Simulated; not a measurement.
# LiGeF3 (model cell, started as cubic perovskite with Ge in the octahedra), mode at q = (0, 0, -0.5) of 295.6i cm⁻¹, pattern of space group no. 51: energy from the parent against largest atomic shift, fitted and tested on a withheld row

System: LiGeF3 (model cell, started as cubic perovskite with Ge in the octahedra), mode at q = (0, 0, -0.5) of 295.6i cm⁻¹, pattern of space group no. 51, 2 Li, 2 Ge and 6 F in the cell. Cell as run: a = 4.340, b = 4.340, c = 8.680 Å, angles 90.0, 90.0, 90.0°, 10 atoms. From the study “What LiGeF3 (model cell, started as cubic perovskite with Ge in the octahedra) distorts into”.

Method: DFT r2SCAN, scalar-relativistic, plane waves, PAW; PAW set soft_1. Settings shared by all rows: cutoff 500 eV. Each path keeps the symmetry of its pattern, so a lower phase may lie along a pattern not tried. The q mesh stands for a supercell only 8.7 Å across, so branches between the solved wavevectors are rough. The starting cell was built on a prototype and not taken from a measurement, so the phase need not exist.

The table, with one value held back:

| largest atomic shift (Å) | energy from the parent (meV/atom) |
| --- | --- |
| 0 | 0.00 |
| 0.04 | -1.10 |
| 0.08 | ? |
| 0.14 | -12.01 |
| 0.22 | -24.13 |
| 0.32 | -30.03 |
| 0.45 | 17.48 |

Choose a law, fit it, and give the withheld energy from the parent (largest atomic shift = 0.08 Å).

**Law.** Measured from the parent, where it is zero, the energy is expanded in even powers of the amplitude, as for a mode whose two signs are alike. In symbols, E = c2 u² + c4 u⁴ + c6 u⁶, with energy from the parent in meV/atom.

**Fit.** Least squares on 5 rows gives c2 = -685.245, c4 = 3848.25 and c6 = -187.968.

| largest atomic shift (Å) | computed | fit | computed − fit |
| --- | --- | --- | --- |
| 0.04 | -1.10 | -1.087 | -0.013 |
| 0.14 | -12.01 | -11.954 | -0.056 |
| 0.22 | -24.13 | -24.172 | 0.042 |
| 0.32 | -30.03 | -30.019 | -0.011 |
| 0.45 | 17.48 | 17.479 | 0.001 |

The quadratic term is negative, so the parent is unstable along this mode; the fit's minimum lies at u = 0.299 Å, 30.6 meV/atom down.

**Prediction.** At largest atomic shift = 0.08 Å the law predicts -4.228 meV/atom. The computed value is -4.27 meV/atom, 0.042 below the prediction. The row lies between fitted rows, so this is an interpolation. The miss is 1.3 times the rms residual of the fit, 0.032.

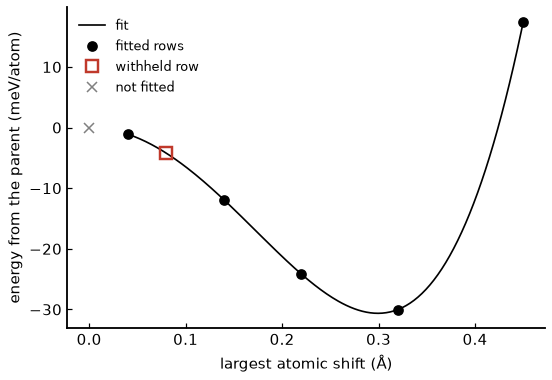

The rows, the fitted law and the withheld row.

Wall times in the study that this comes from, which may hold more runs than are used here (r2SCAN, LiGeF3, cutoff 500 eV), all on 8 threads of AMD EPYC 7B13 (Zen 3), shared host:

| run | atoms | k-mesh | q-mesh | runs | wall time |
| --- | --- | --- | --- | --- | --- |
| SCF | 5 | 4×4×4 | – | 1 | 1.9 s |
| cell relaxation | 5 | 6×6×6 | – | 3 | 3.6 to 9.8 s each |
| cell relaxation | 5 | 8×8×8 | – | 1 | 2.7 s |
| DFPT phonons | 5 | 8×8×8 | – | 1 | 99 s |
| cell relaxation | 5 | 12×12×12 | – | 5 | 4.5 s to 5 min each |
| DFPT phonons | 5 | 12×12×12 | – | 1 | 3.5 min |
| DFPT phonons | 5 | 12×12×12 | 2×2×2 | 1 | 10 min |
| SCF | 5 | 12×12×12 | – | 22 | 2.4 to 38 s each |
| cell relaxation | 5 | 6×6×4 | – | 1 | 8.5 s |
| DFPT phonons | 5 | 6×6×4 | – | 1 | 2.9 min |
| DFPT phonons | 5 | 6×6×6 | – | 2 | 1.9 to 3.4 min each |
| SCF | 10 | 6×6×4 | – | 16 | 3.4 to 5.7 s each |
| cell relaxation | 10 | 6×6×4 | – | 2 | 8.3 to 96 s each |

[Hosts, paths, dates, database ids (printed as entryN), source tags and the programs' standing remarks are cut or masked in the printed files.]
